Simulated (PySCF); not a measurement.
**C$_{2}$H$_{4}$F$_{2}$: NMR shielding calculation**

The run: NMR shielding calculation of C$_{2}$H$_{4}$F$_{2}$, SMILES FCCF. Method and program: GIAO PBE0/pcSseg-1 NMR shielding, non-relativistic, gas phase (PySCF 2.14.0).

The geometry comes from this level: PBE0-D3(BJ)/def2-SVP. Figures and captions count atoms from 1; the log counts them from 0 in places.

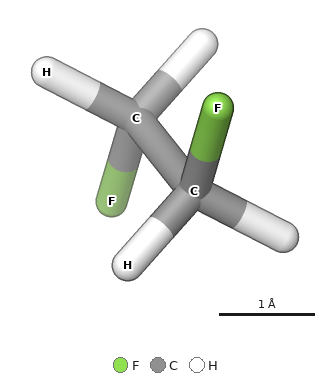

The input geometry (stick view, seen at an oblique angle). Bond lengths as drawn: C–C 1.51 Å, C–F 1.37 Å and C–H 1.10 Å.

**Input file**
```
{"job": {"xc": "PBE0", "basis": "pcSseg-1", "kind": "nmr", "pop": true}, "charge": 0, "multiplicity": 1}
F     -1.229920    -0.836236     0.943291
C     -0.750905     0.069676     0.036508
C      0.753137    -0.067527    -0.042886
F      1.232499     0.840525    -0.947333
H     -1.204166    -0.121527    -0.950894
H     -1.024500     1.090101     0.354390
H      1.026988    -1.087111    -0.362904
H      1.205923     0.121511     0.945262
```

The first line tells a small driver script what to run in PySCF; the rest is the geometry in Å.

Run as:
```bash
OMP_NUM_THREADS=1 python <driver script> task.json out
```

**What the program printed**
```
coarse grid: 6824 points
cycle   1  E = -277.8927315310  dE =  3.096e-01  |g| = 5.627e-01  |ddm| = 2.213e+00
cycle   2  E = -277.8525770751  dE =  4.015e-02  |g| = 7.847e-01  |ddm| = 7.036e-01
cycle   3  E = -277.9404536842  dE = -8.788e-02  |g| = 3.960e-02  |ddm| = 4.218e-01
cycle   4  E = -277.9407238885  dE = -2.702e-04  |g| = 1.271e-02  |ddm| = 2.962e-02
cycle   5  E = -277.9407607149  dE = -3.683e-05  |g| = 3.456e-03  |ddm| = 1.124e-02
cycle   6  E = -277.9407631363  dE = -2.421e-06  |g| = 1.470e-04  |ddm| = 2.440e-03
final grid: 67112 points
cycle   7  E = -277.9777413499  dE = -2.516e-05  |g| = 6.853e-03  |ddm| = 1.358e-02
cycle   8  E = -277.9777349695  dE =  6.380e-06  |g| = 9.414e-03  |ddm| = 9.025e-03
cycle   9  E = -277.9777511691  dE = -1.620e-05  |g| = 7.940e-04  |ddm| = 4.853e-03
cycle  10  E = -277.9777512769  dE = -1.078e-07  |g| = 1.433e-04  |ddm| = 6.320e-04
cycle  11  E = -277.9777512800  dE = -3.115e-09  |g| = 1.234e-05  |ddm| = 7.694e-05
cycle  12  E = -277.9777512800  dE = -2.353e-11  |g| = 7.463e-07  |ddm| = 7.324e-06
```

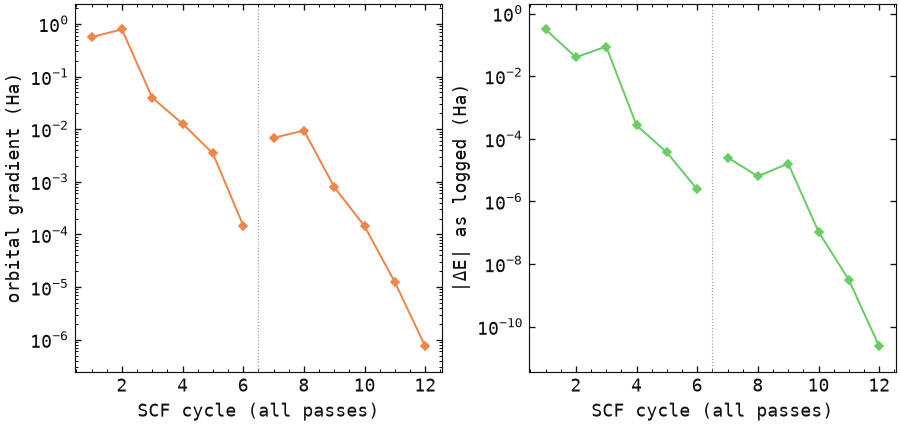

Convergence of the self-consistent field: orbital gradient and size of the energy change against the SCF cycle. The dotted line marks the change from a coarse to the final integration grid. The first 6 cycles use a coarse grid, the final grid takes over at cycle 7, and the field converges after 12 cycles in all.

```
converged SCF energy = -277.9777512800

GIAO shielding tensors (ppm)
atom      isotropic    diamagn.    paramagn.     s11        s22        s33       span
  0 F      441.432     471.038     -29.606    408.982    447.346    467.968     58.986
  1 C      103.869     243.259    -139.389     71.755     77.920    161.932     90.177
  2 C      103.870     243.275    -139.405     71.755     77.921    161.933     90.178
  3 F      441.432     471.016     -29.583    408.981    447.347    467.970     58.989
  4 H       26.756      28.217      -1.461     23.732     26.728     29.807      6.075
  5 H       26.756      28.218      -1.462     23.730     26.731     29.807      6.077
  6 H       26.756      28.221      -1.465     23.732     26.729     29.807      6.075
  7 H       26.756      28.222      -1.465     23.730     26.731     29.807      6.077
```

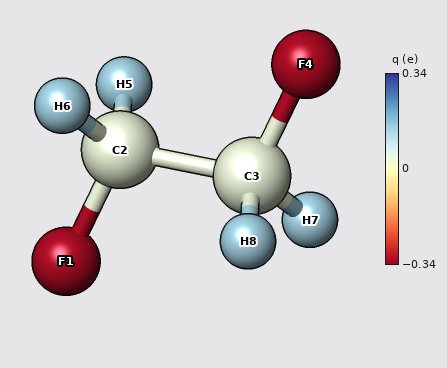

IAO charges, as the colour of each atom (ball-and-stick view, seen at a tilt; atoms are numbered from 1 in the order of the input). By element: F −0.32, C +0.04 and H +0.14 e.

**Results in brief**

| quantity | value |
| --- | --- |
| outcome | converged |
| total energy | −277.977751 hartree |
| HOMO | −9.54 eV |
| LUMO | 1.71 eV |
| dipole moment | 0.00 D |
| isotropic shielding, F | 441.4 ppm |
| isotropic shielding, C | 103.9 ppm |
| isotropic shielding, H | 26.8 ppm |
| hardware | 1 CPU thread, shared host |
| wall time | 3.6 s |
| peak memory | 0.41 GiB |

Hardware: one thread of Arm Neoverse V2. The machine was shared with other jobs.
